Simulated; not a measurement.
# Run report: HfNH$_{6}$O$_{3}$F, molecular dynamics (part 1 of 3)

System: HfNH$_{6}$O$_{3}$F.
Method: RKS PBE-D4/def2-SVP.

It belongs to a series of runs on one base structure; here: dynamics from the highest image of the converged band. Figures and captions count atoms from 1; the log counts them from 0 in places.

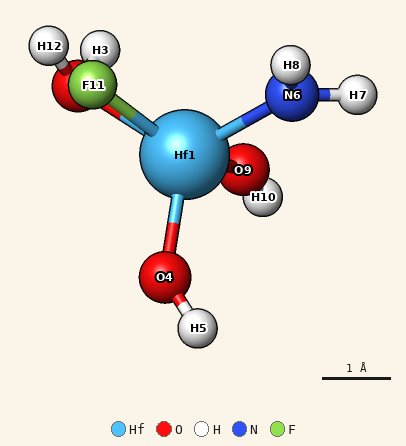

The structure as given in the input (ball-and-stick view, seen at a tilt; atoms are numbered from 1 in the order of the input). Sticks mark near contacts. Bond lengths as drawn: F–Hf 2.00 Å, Hf–N 2.04 Å, Hf–O 1.96 to 2.37 Å, H–N 1.02 to 1.03 Å and H–O 0.96 to 0.98 Å.

### The input
```yaml
crystal:
  periodic: [false, false, false]
  atoms:
    - { symbol: Hf, position_ang: [0.269704, 0.353752, 0.119853] }
    - { symbol: O, position_ang: [0.076912, -0.024145, 2.448966] }
    - { symbol: H, position_ang: [-0.79835, -0.25611, 2.810526] }
    - { symbol: O, position_ang: [1.821981, -0.31585, -0.86873] }
    - { symbol: H, position_ang: [2.103352, -0.549582, -1.764508] }
    - { symbol: "N", position_ang: [-0.884221, 1.580235, -1.037909] }
    - { symbol: H, position_ang: [-1.690065, 1.286564, -1.59822] }
    - { symbol: H, position_ang: [-0.687219, 2.568926, -1.226759] }
    - { symbol: O, position_ang: [-1.004626, -1.148359, 0.165981] }
    - { symbol: H, position_ang: [-1.349692, -2.04823, 0.130852] }
    - { symbol: F, position_ang: [1.069054, 1.850554, 1.175223] }
    - { symbol: H, position_ang: [0.32657, 0.870646, 2.769724] }
basis:
  gaussian: { orbitals: def2-SVP }
hamiltonian:
  xc: pbe
  dispersion: d4
md:
  timestep: 0.5
  n_steps: 200
  ensemble: nve
  temperature: 100.0
  initial_velocities: maxwell_boltzmann
  seed: 11537
```

Command:
```bash
dft run input.yaml --threads 4 --pin off --max-ram 5120MiB --backend cpu --events-out ev --progress --plain --runs-dir out
```

### Output
```
Engine: dft, aarch64-unknown-linux-gnu
Functional definition: PBE
  parameter kappa = 0.804
  parameter beta = 0.06672455060314922
  exchange = pbe_x(kappa = kappa, mu = beta*pi^2/3)
  correlation = pbe_c(beta = beta)
1411 factors; their error is unknown
mean field evaluation 1: about -11716.3578 eV, gradient 1.2e2 eV
mean field evaluation 2: about -11521.5249 eV, gradient 3.0e2 eV
mean field evaluation 4: about -11739.9782 eV, gradient 3.0e1 eV
mean field evaluation 8: about -11741.5226 eV, gradient 2.9e-1 eV
mean field evaluation 16: about -11741.4373 eV, gradient 1.6e-3 eV
mean field -11741.43724982 eV, -431.4898602990 hartree, gradient 5.5e-5 eV, S^2 0.000000; 0 other end points of the search recorded, 0 dependent functions left out
the calculation of the forces begins
reference -11741.43733640 eV, -431.4898634806 hartree; 29, 29 occupied and 103, 103 virtual orbitals, 1411 factors
md step     0: t =     0.00 fs  T =   100.0 K  F+E_penalty+E_count = -11741.64964319 eV  E_kin = 0.129260 eV  conserved = -11741.52038319 eV  (31 SCF iters)
these checks for a lower state are left out or cut short: starts, cluster_reference, orbital_swaps, neighbouring_geometries, increment
1411 factors; their error is unknown
mean field -11741.43315826 eV, -431.4897099367 hartree, gradient 1.2e-5 eV, S^2 0.000000; 0 other end points of the search recorded, 0 dependent functions left out
the calculation of the forces begins
reference -11741.43324486 eV, -431.4897131193 hartree; 29, 29 occupied and 103, 103 virtual orbitals, 1411 factors
md step     1: t =     0.50 fs  T =    96.8 K  F+E_penalty+E_count = -11741.64537923 eV  E_kin = 0.125116 eV  conserved = -11741.52026362 eV  (32 SCF iters)
[... from here on the SCF iterations and repeated set-up lines of each step are left out, up to the last step ...]
md step     2: t =     1.00 fs  T =    88.9 K  F+E_penalty+E_count = -11741.63487903 eV  E_kin = 0.114857 eV  conserved = -11741.52002170 eV  (32 SCF iters)
md step     3: t =     1.50 fs  T =    79.0 K  F+E_penalty+E_count = -11741.62184291 eV  E_kin = 0.102081 eV  conserved = -11741.51976180 eV  (32 SCF iters)
md step     4: t =     2.00 fs  T =    70.2 K  F+E_penalty+E_count = -11741.61031148 eV  E_kin = 0.090735 eV  conserved = -11741.51957650 eV  (33 SCF iters)
md step     5: t =     2.50 fs  T =    64.7 K  F+E_penalty+E_count = -11741.60318692 eV  E_kin = 0.083664 eV  conserved = -11741.51952297 eV  (33 SCF iters)
md step     6: t =     3.00 fs  T =    63.2 K  F+E_penalty+E_count = -11741.60131202 eV  E_kin = 0.081699 eV  conserved = -11741.51961275 eV  (31 SCF iters)
md step     7: t =     3.50 fs  T =    64.6 K  F+E_penalty+E_count = -11741.60328504 eV  E_kin = 0.083475 eV  conserved = -11741.51980994 eV  (31 SCF iters)
md step     8: t =     4.00 fs  T =    66.5 K  F+E_penalty+E_count = -11741.60604194 eV  E_kin = 0.086005 eV  conserved = -11741.52003693 eV  (30 SCF iters)
md step     9: t =     4.50 fs  T =    66.5 K  F+E_penalty+E_count = -11741.60610724 eV  E_kin = 0.085916 eV  conserved = -11741.52019083 eV  (32 SCF iters)
md step    10: t =     5.00 fs  T =    62.7 K  F+E_penalty+E_count = -11741.60120628 eV  E_kin = 0.081024 eV  conserved = -11741.52018193 eV  (32 SCF iters)
md step    11: t =     5.50 fs  T =    55.4 K  F+E_penalty+E_count = -11741.59161920 eV  E_kin = 0.071632 eV  conserved = -11741.51998752 eV  (32 SCF iters)
md step    12: t =     6.00 fs  T =    47.0 K  F+E_penalty+E_count = -11741.58046022 eV  E_kin = 0.060771 eV  conserved = -11741.51968965 eV  (32 SCF iters)
md step    13: t =     6.50 fs  T =    40.9 K  F+E_penalty+E_count = -11741.57236342 eV  E_kin = 0.052914 eV  conserved = -11741.51944980 eV  (33 SCF iters)
md step    14: t =     7.00 fs  T =    39.9 K  F+E_penalty+E_count = -11741.57101599 eV  E_kin = 0.051605 eV  conserved = -11741.51941105 eV  (32 SCF iters)
md step    15: t =     7.50 fs  T =    44.4 K  F+E_penalty+E_count = -11741.57701062 eV  E_kin = 0.057414 eV  conserved = -11741.51959636 eV  (32 SCF iters)
md step    16: t =     8.00 fs  T =    52.3 K  F+E_penalty+E_count = -11741.58749956 eV  E_kin = 0.067604 eV  conserved = -11741.51989534 eV  (32 SCF iters)
md step    17: t =     8.50 fs  T =    60.1 K  F+E_penalty+E_count = -11741.59784652 eV  E_kin = 0.077698 eV  conserved = -11741.52014860 eV  (32 SCF iters)
md step    18: t =     9.00 fs  T =    64.8 K  F+E_penalty+E_count = -11741.60405196 eV  E_kin = 0.083804 eV  conserved = -11741.52024821 eV  (32 SCF iters)
md step    19: t =     9.50 fs  T =    65.2 K  F+E_penalty+E_count = -11741.60444953 eV  E_kin = 0.084269 eV  conserved = -11741.52018038 eV  (32 SCF iters)
md step    20: t =    10.00 fs  T =    61.9 K  F+E_penalty+E_count = -11741.59998538 eV  E_kin = 0.079981 eV  conserved = -11741.52000458 eV  (32 SCF iters)
md step    21: t =    10.50 fs  T =    56.9 K  F+E_penalty+E_count = -11741.59334019 eV  E_kin = 0.073532 eV  conserved = -11741.51980802 eV  (32 SCF iters)
md step    22: t =    11.00 fs  T =    52.5 K  F+E_penalty+E_count = -11741.58757133 eV  E_kin = 0.067903 eV  conserved = -11741.51966852 eV  (32 SCF iters)
md step    23: t =    11.50 fs  T =    50.5 K  F+E_penalty+E_count = -11741.58487362 eV  E_kin = 0.065240 eV  conserved = -11741.51963324 eV  (31 SCF iters)
md step    24: t =    12.00 fs  T =    51.1 K  F+E_penalty+E_count = -11741.58581056 eV  E_kin = 0.066099 eV  conserved = -11741.51971195 eV  (32 SCF iters)
md step    25: t =    12.50 fs  T =    53.6 K  F+E_penalty+E_count = -11741.58915514 eV  E_kin = 0.069279 eV  conserved = -11741.51987578 eV  (32 SCF iters)
md step    26: t =    13.00 fs  T =    55.9 K  F+E_penalty+E_count = -11741.59235982 eV  E_kin = 0.072298 eV  conserved = -11741.52006166 eV  (32 SCF iters)
md step    27: t =    13.50 fs  T =    56.0 K  F+E_penalty+E_count = -11741.59256526 eV  E_kin = 0.072377 eV  conserved = -11741.52018812 eV  (32 SCF iters)
md step    28: t =    14.00 fs  T =    52.4 K  F+E_penalty+E_count = -11741.58788060 eV  E_kin = 0.067695 eV  conserved = -11741.52018562 eV  (32 SCF iters)
md step    29: t =    14.50 fs  T =    45.2 K  F+E_penalty+E_count = -11741.57844141 eV  E_kin = 0.058405 eV  conserved = -11741.52003672 eV  (32 SCF iters)
md step    30: t =    15.00 fs  T =    36.2 K  F+E_penalty+E_count = -11741.56663602 eV  E_kin = 0.046835 eV  conserved = -11741.51980062 eV  (32 SCF iters)
md step    31: t =    15.50 fs  T =    28.3 K  F+E_penalty+E_count = -11741.55616128 eV  E_kin = 0.036569 eV  conserved = -11741.51959210 eV  (33 SCF iters)
md step    32: t =    16.00 fs  T =    23.8 K  F+E_penalty+E_count = -11741.55026530 eV  E_kin = 0.030752 eV  conserved = -11741.51951316 eV  (33 SCF iters)
md step    33: t =    16.50 fs  T =    23.7 K  F+E_penalty+E_count = -11741.55019630 eV  E_kin = 0.030608 eV  conserved = -11741.51958847 eV  (33 SCF iters)
md step    34: t =    17.00 fs  T =    27.1 K  F+E_penalty+E_count = -11741.55481245 eV  E_kin = 0.035055 eV  conserved = -11741.51975779 eV  (32 SCF iters)
md step    35: t =    17.50 fs  T =    32.1 K  F+E_penalty+E_count = -11741.56147816 eV  E_kin = 0.041553 eV  conserved = -11741.51992480 eV  (32 SCF iters)
md step    36: t =    18.00 fs  T =    36.8 K  F+E_penalty+E_count = -11741.56753653 eV  E_kin = 0.047521 eV  conserved = -11741.52001563 eV  (32 SCF iters)
md step    37: t =    18.50 fs  T =    39.8 K  F+E_penalty+E_count = -11741.57147729 eV  E_kin = 0.051470 eV  conserved = -11741.52000700 eV  (31 SCF iters)
md step    38: t =    19.00 fs  T =    41.3 K  F+E_penalty+E_count = -11741.57333548 eV  E_kin = 0.053413 eV  conserved = -11741.51992251 eV  (32 SCF iters)
md step    39: t =    19.50 fs  T =    42.2 K  F+E_penalty+E_count = -11741.57435338 eV  E_kin = 0.054542 eV  conserved = -11741.51981148 eV  (33 SCF iters)
md step    40: t =    20.00 fs  T =    43.7 K  F+E_penalty+E_count = -11741.57621903 eV  E_kin = 0.056492 eV  conserved = -11741.51972661 eV  (32 SCF iters)
md step    41: t =    20.50 fs  T =    46.8 K  F+E_penalty+E_count = -11741.58023725 eV  E_kin = 0.060531 eV  conserved = -11741.51970614 eV  (32 SCF iters)
md step    42: t =    21.00 fs  T =    51.8 K  F+E_penalty+E_count = -11741.58671681 eV  E_kin = 0.066952 eV  conserved = -11741.51976444 eV  (32 SCF iters)
md step    43: t =    21.50 fs  T =    57.9 K  F+E_penalty+E_count = -11741.59474934 eV  E_kin = 0.074864 eV  conserved = -11741.51988543 eV  (32 SCF iters)
md step    44: t =    22.00 fs  T =    63.8 K  F+E_penalty+E_count = -11741.60246847 eV  E_kin = 0.082444 eV  conserved = -11741.52002491 eV  (32 SCF iters)
md step    45: t =    22.50 fs  T =    67.8 K  F+E_penalty+E_count = -11741.60775132 eV  E_kin = 0.087628 eV  conserved = -11741.52012286 eV  (32 SCF iters)
md step    46: t =    23.00 fs  T =    68.9 K  F+E_penalty+E_count = -11741.60914931 eV  E_kin = 0.089020 eV  conserved = -11741.52012959 eV  (31 SCF iters)
md step    47: t =    23.50 fs  T =    67.0 K  F+E_penalty+E_count = -11741.60662783 eV  E_kin = 0.086589 eV  conserved = -11741.52003909 eV  (32 SCF iters)
md step    48: t =    24.00 fs  T =    63.2 K  F+E_penalty+E_count = -11741.60162660 eV  E_kin = 0.081724 eV  conserved = -11741.51990246 eV  (32 SCF iters)
md step    49: t =    24.50 fs  T =    59.2 K  F+E_penalty+E_count = -11741.59626130 eV  E_kin = 0.076461 eV  conserved = -11741.51980064 eV  (32 SCF iters)
md step    50: t =    25.00 fs  T =    56.0 K  F+E_penalty+E_count = -11741.59210753 eV  E_kin = 0.072323 eV  conserved = -11741.51978498 eV  (32 SCF iters)
md step    51: t =    25.50 fs  T =    53.8 K  F+E_penalty+E_count = -11741.58942963 eV  E_kin = 0.069589 eV  conserved = -11741.51984092 eV  (32 SCF iters)
md step    52: t =    26.00 fs  T =    52.2 K  F+E_penalty+E_count = -11741.58738159 eV  E_kin = 0.067472 eV  conserved = -11741.51990929 eV  (31 SCF iters)
md step    53: t =    26.50 fs  T =    50.2 K  F+E_penalty+E_count = -11741.58488455 eV  E_kin = 0.064947 eV  conserved = -11741.51993789 eV  (31 SCF iters)
md step    54: t =    27.00 fs  T =    47.6 K  F+E_penalty+E_count = -11741.58143349 eV  E_kin = 0.061521 eV  conserved = -11741.51991212 eV  (32 SCF iters)
md step    55: t =    27.50 fs  T =    44.5 K  F+E_penalty+E_count = -11741.57735793 eV  E_kin = 0.057508 eV  conserved = -11741.51984945 eV  (32 SCF iters)
md step    56: t =    28.00 fs  T =    41.6 K  F+E_penalty+E_count = -11741.57358034 eV  E_kin = 0.053801 eV  conserved = -11741.51977937 eV  (32 SCF iters)
md step    57: t =    28.50 fs  T =    39.8 K  F+E_penalty+E_count = -11741.57116149 eV  E_kin = 0.051433 eV  conserved = -11741.51972859 eV  (32 SCF iters)
md step    58: t =    29.00 fs  T =    39.6 K  F+E_penalty+E_count = -11741.57087238 eV  E_kin = 0.051158 eV  conserved = -11741.51971442 eV  (32 SCF iters)
md step    59: t =    29.50 fs  T =    41.1 K  F+E_penalty+E_count = -11741.57291180 eV  E_kin = 0.053169 eV  conserved = -11741.51974271 eV  (32 SCF iters)
md step    60: t =    30.00 fs  T =    44.1 K  F+E_penalty+E_count = -11741.57681916 eV  E_kin = 0.057014 eV  conserved = -11741.51980528 eV  (32 SCF iters)
md step    61: t =    30.50 fs  T =    47.8 K  F+E_penalty+E_count = -11741.58161458 eV  E_kin = 0.061735 eV  conserved = -11741.51987924 eV  (32 SCF iters)
md step    62: t =    31.00 fs  T =    51.2 K  F+E_penalty+E_count = -11741.58616491 eV  E_kin = 0.066232 eV  conserved = -11741.51993252 eV  (32 SCF iters)
md step    63: t =    31.50 fs  T =    54.0 K  F+E_penalty+E_count = -11741.58968211 eV  E_kin = 0.069744 eV  conserved = -11741.51993782 eV  (32 SCF iters)
md step    64: t =    32.00 fs  T =    55.9 K  F+E_penalty+E_count = -11741.59212522 eV  E_kin = 0.072232 eV  conserved = -11741.51989365 eV  (32 SCF iters)
md step    65: t =    32.50 fs  T =    57.5 K  F+E_penalty+E_count = -11741.59419356 eV  E_kin = 0.074357 eV  conserved = -11741.51983700 eV  (32 SCF iters)
md step    66: t =    33.00 fs  T =    59.5 K  F+E_penalty+E_count = -11741.59675104 eV  E_kin = 0.076926 eV  conserved = -11741.51982545 eV  (32 SCF iters)
md step    67: t =    33.50 fs  T =    61.9 K  F+E_penalty+E_count = -11741.59996473 eV  E_kin = 0.080073 eV  conserved = -11741.51989216 eV  (32 SCF iters)
md step    68: t =    34.00 fs  T =    64.1 K  F+E_penalty+E_count = -11741.60283233 eV  E_kin = 0.082824 eV  conserved = -11741.52000855 eV  (33 SCF iters)
md step    69: t =    34.50 fs  T =    64.6 K  F+E_penalty+E_count = -11741.60361819 eV  E_kin = 0.083519 eV  conserved = -11741.52009918 eV  (32 SCF iters)
md step    70: t =    35.00 fs  T =    62.6 K  F+E_penalty+E_count = -11741.60096721 eV  E_kin = 0.080866 eV  conserved = -11741.52010132 eV  (32 SCF iters)
md step    71: t =    35.50 fs  T =    57.9 K  F+E_penalty+E_count = -11741.59484056 eV  E_kin = 0.074829 eV  conserved = -11741.52001173 eV  (32 SCF iters)
md step    72: t =    36.00 fs  T =    51.6 K  F+E_penalty+E_count = -11741.58658487 eV  E_kin = 0.066704 eV  conserved = -11741.51988130 eV  (31 SCF iters)
md step    73: t =    36.50 fs  T =    45.2 K  F+E_penalty+E_count = -11741.57818733 eV  E_kin = 0.058414 eV  conserved = -11741.51977290 eV  (32 SCF iters)
md step    74: t =    37.00 fs  T =    39.9 K  F+E_penalty+E_count = -11741.57132445 eV  E_kin = 0.051601 eV  conserved = -11741.51972304 eV  (32 SCF iters)
md step    75: t =    37.50 fs  T =    36.4 K  F+E_penalty+E_count = -11741.56678091 eV  E_kin = 0.047049 eV  conserved = -11741.51973233 eV  (32 SCF iters)
md step    76: t =    38.00 fs  T =    34.5 K  F+E_penalty+E_count = -11741.56440901 eV  E_kin = 0.044630 eV  conserved = -11741.51977939 eV  (32 SCF iters)
md step    77: t =    38.50 fs  T =    33.7 K  F+E_penalty+E_count = -11741.56344947 eV  E_kin = 0.043612 eV  conserved = -11741.51983763 eV  (32 SCF iters)
md step    78: t =    39.00 fs  T =    33.3 K  F+E_penalty+E_count = -11741.56295768 eV  E_kin = 0.043074 eV  conserved = -11741.51988409 eV  (32 SCF iters)
md step    79: t =    39.50 fs  T =    32.7 K  F+E_penalty+E_count = -11741.56218933 eV  E_kin = 0.042289 eV  conserved = -11741.51989983 eV  (32 SCF iters)
md step    80: t =    40.00 fs  T =    31.8 K  F+E_penalty+E_count = -11741.56091802 eV  E_kin = 0.041047 eV  conserved = -11741.51987052 eV  (33 SCF iters)
md step    81: t =    40.50 fs  T =    30.8 K  F+E_penalty+E_count = -11741.55965648 eV  E_kin = 0.039862 eV  conserved = -11741.51979417 eV  (32 SCF iters)
md step    82: t =    41.00 fs  T =    30.9 K  F+E_penalty+E_count = -11741.55965239 eV  E_kin = 0.039957 eV  conserved = -11741.51969563 eV  (32 SCF iters)
md step    83: t =    41.50 fs  T =    33.1 K  F+E_penalty+E_count = -11741.56246487 eV  E_kin = 0.042835 eV  conserved = -11741.51962943 eV  (32 SCF iters)
md step    84: t =    42.00 fs  T =    38.3 K  F+E_penalty+E_count = -11741.56910406 eV  E_kin = 0.049447 eV  conserved = -11741.51965658 eV  (33 SCF iters)
md step    85: t =    42.50 fs  T =    45.9 K  F+E_penalty+E_count = -11741.57912039 eV  E_kin = 0.059324 eV  conserved = -11741.51979621 eV  (33 SCF iters)
md step    86: t =    43.00 fs  T =    54.4 K  F+E_penalty+E_count = -11741.59034541 eV  E_kin = 0.070350 eV  conserved = -11741.51999573 eV  (32 SCF iters)
md step    87: t =    43.50 fs  T =    61.5 K  F+E_penalty+E_count = -11741.59971044 eV  E_kin = 0.079557 eV  conserved = -11741.52015343 eV  (33 SCF iters)
md step    88: t =    44.00 fs  T =    65.4 K  F+E_penalty+E_count = -11741.60478082 eV  E_kin = 0.084595 eV  conserved = -11741.52018628 eV  (33 SCF iters)
md step    89: t =    44.50 fs  T =    65.7 K  F+E_penalty+E_count = -11741.60501158 eV  E_kin = 0.084927 eV  conserved = -11741.52008499 eV  (33 SCF iters)
md step    90: t =    45.00 fs  T =    63.4 K  F+E_penalty+E_count = -11741.60190268 eV  E_kin = 0.081987 eV  conserved = -11741.51991530 eV  (33 SCF iters)
md step    91: t =    45.50 fs  T =    60.5 K  F+E_penalty+E_count = -11741.59802287 eV  E_kin = 0.078252 eV  conserved = -11741.51977058 eV  (32 SCF iters)
md step    92: t =    46.00 fs  T =    58.7 K  F+E_penalty+E_count = -11741.59559561 eV  E_kin = 0.075880 eV  conserved = -11741.51971569 eV  (32 SCF iters)
md step    93: t =    46.50 fs  T =    58.6 K  F+E_penalty+E_count = -11741.59548254 eV  E_kin = 0.075721 eV  conserved = -11741.51976122 eV  (33 SCF iters)
md step    94: t =    47.00 fs  T =    59.7 K  F+E_penalty+E_count = -11741.59698954 eV  E_kin = 0.077118 eV  conserved = -11741.51987180 eV  (33 SCF iters)
md step    95: t =    47.50 fs  T =    60.7 K  F+E_penalty+E_count = -11741.59839125 eV  E_kin = 0.078398 eV  conserved = -11741.51999295 eV  (32 SCF iters)
md step    96: t =    48.00 fs  T =    60.1 K  F+E_penalty+E_count = -11741.59778362 eV  E_kin = 0.077710 eV  conserved = -11741.52007343 eV  (32 SCF iters)
md step    97: t =    48.50 fs  T =    57.1 K  F+E_penalty+E_count = -11741.59391314 eV  E_kin = 0.073838 eV  conserved = -11741.52007553 eV  (33 SCF iters)
md step    98: t =    49.00 fs  T =    51.7 K  F+E_penalty+E_count = -11741.58678614 eV  E_kin = 0.066803 eV  conserved = -11741.51998274 eV  (32 SCF iters)
md step    99: t =    49.50 fs  T =    45.0 K  F+E_penalty+E_count = -11741.57791516 eV  E_kin = 0.058103 eV  conserved = -11741.51981226 eV  (32 SCF iters)
md step   100: t =    50.00 fs  T =    39.0 K  F+E_penalty+E_count = -11741.57001306 eV  E_kin = 0.050389 eV  conserved = -11741.51962454 eV  (33 SCF iters)
md step   101: t =    50.50 fs  T =    36.0 K  F+E_penalty+E_count = -11741.56601590 eV  E_kin = 0.046506 eV  conserved = -11741.51951027 eV  (34 SCF iters)
md step   102: t =    51.00 fs  T =    37.2 K  F+E_penalty+E_count = -11741.56768129 eV  E_kin = 0.048139 eV  conserved = -11741.51954213 eV  (32 SCF iters)
md step   103: t =    51.50 fs  T =    42.4 K  F+E_penalty+E_count = -11741.57450364 eV  E_kin = 0.054785 eV  conserved = -11741.51971872 eV  (33 SCF iters)
md step   104: t =    52.00 fs  T =    49.4 K  F+E_penalty+E_count = -11741.58376216 eV  E_kin = 0.063809 eV  conserved = -11741.51995272 eV  (33 SCF iters)
md step   105: t =    52.50 fs  T =    55.5 K  F+E_penalty+E_count = -11741.59185649 eV  E_kin = 0.071735 eV  conserved = -11741.52012162 eV  (33 SCF iters)
md step   106: t =    53.00 fs  T =    58.8 K  F+E_penalty+E_count = -11741.59616950 eV  E_kin = 0.076026 eV  conserved = -11741.52014322 eV  (33 SCF iters)
md step   107: t =    53.50 fs  T =    59.0 K  F+E_penalty+E_count = -11741.59633359 eV  E_kin = 0.076314 eV  conserved = -11741.52001913 eV  (32 SCF iters)
```

Timing: the PBE-D4/def2-SVP dynamics run behind this (12 atoms in its input) needed 6.2 min of wall time on 4 threads of Arm Neoverse V2, with a peak memory of 0.19 GiB. The host was shared, so the time is rough. The program was a development build.
